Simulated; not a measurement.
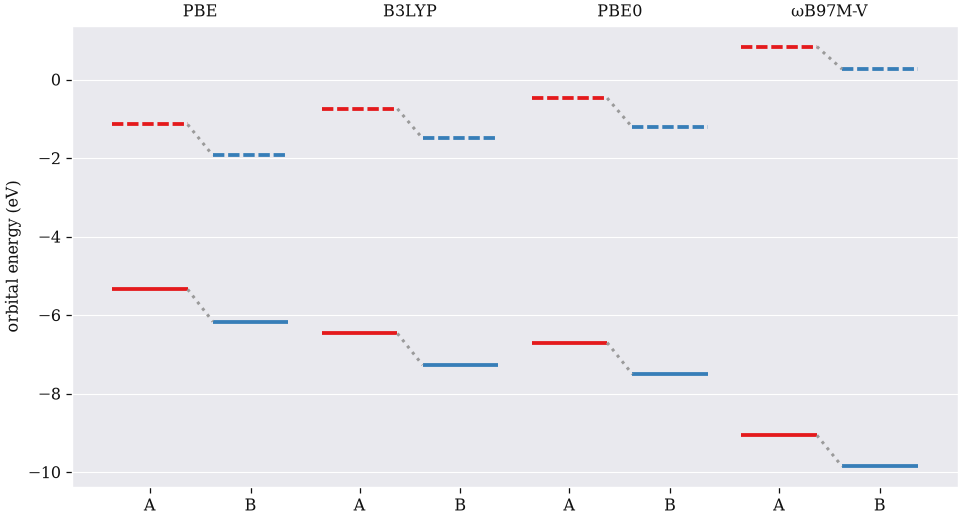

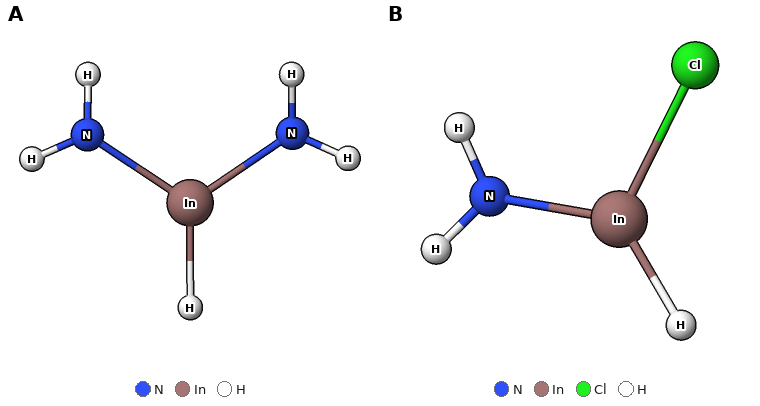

One change: A, InN₂H₅ (SMILES [NH2][InH][NH2]), becomes B, InNH₃Cl (SMILES [NH2][InH][Cl]). NH₂ on In is replaced by Cl. HOMO (solid) and LUMO (dashed) computed in def2-TZVPP at PBE0-D4/def2-TZVP geometries, both minima by their frequencies, gas phase. Empty levels above zero depend strongly on the basis.

> What does the change do to HOMO and LUMO?

PBE: the HOMO falls by 0.82 eV, the LUMO falls by 0.79 eV, and the separation goes from 4.20 to 4.23 eV. B3LYP: the HOMO falls by 0.80 eV, the LUMO falls by 0.75 eV, and the separation goes from 5.72 to 5.77 eV. PBE0: the HOMO falls by 0.80 eV, the LUMO falls by 0.74 eV, and the separation goes from 6.23 to 6.29 eV. ωB97M-V: the HOMO falls by 0.79 eV, the LUMO falls by 0.58 eV, and the separation goes from 9.90 to 10.12 eV.

> Do the functionals agree on the effect?

They agree on the direction for both levels; the HOMO shift lies between −0.82 and −0.79 eV and the LUMO shift between −0.79 and −0.58 eV, while the separations themselves differ by up to 5.9 eV between functionals.

Known limits of this run: core potentials past krypton; spin-orbit coupling is left out, and with In it can shift these values.
